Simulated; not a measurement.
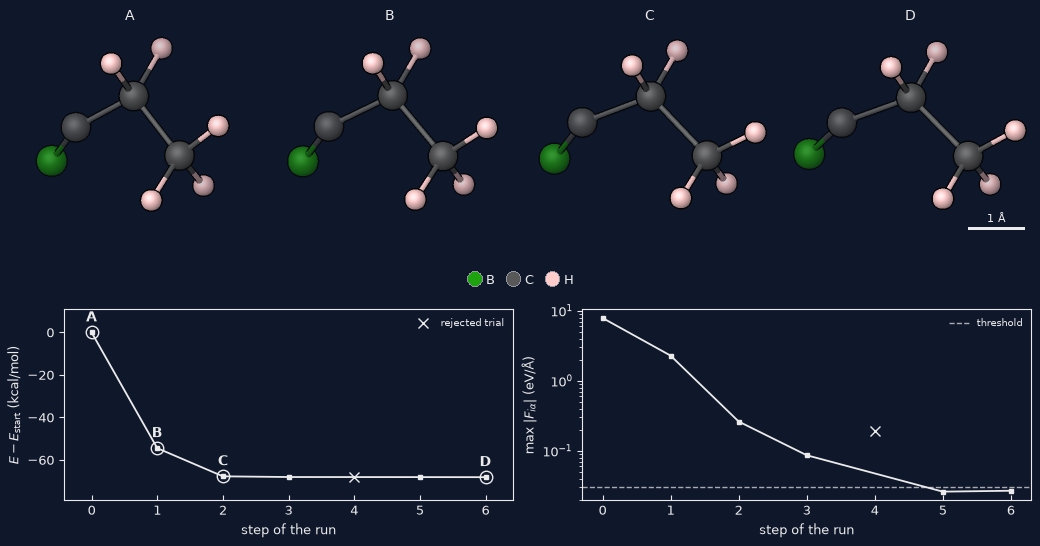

Frames of a relaxation of C3H5B, marked on the history of the run. Style: ball-and-stick. Shown from a free direction.



The calculation used RKS PBE-D4/def2-SVP. Set-up: force threshold 0.03 eV/Å; at most 250 steps.

Q: Describe the path.

A: The largest move after the best rigid fit is that of the B atom, 0.49 Å. By element the largest moves are B 0.49 Å, H 0.38 Å, C 0.31 Å. Among the contacts that change: C–C 2.071 → 2.564 Å, C–C 1.273 → 1.453 Å, C–C 1.382 → 1.534 Å, C–H 0.990 → 1.109 Å. Among the angles between lasting bonds that change: C–C–H 95.1° → 111.1°, C–C–C 102.4° → 118.2°, C–C–H 118.8° → 112.3°. Over 5 accepted moves (6 points after the start) the energy falls by 68.1 kcal/mol. The largest force component goes from 7.9 to 0.027 eV/Å. The line search rejected the trial step at point 4 of the run, counted from 0. The run took 12 s on 2 threads of Arm Neoverse V1, with other jobs on the host. From step 0 to 1: B and H atoms move most (0.19 Å), energy −54.4 kcal/mol. From step 1 to 2: B and H atoms move most (0.19 Å), energy −13.2 kcal/mol. From step 2 to 6: the B atom moves most (0.13 Å), energy −0.40 kcal/mol.
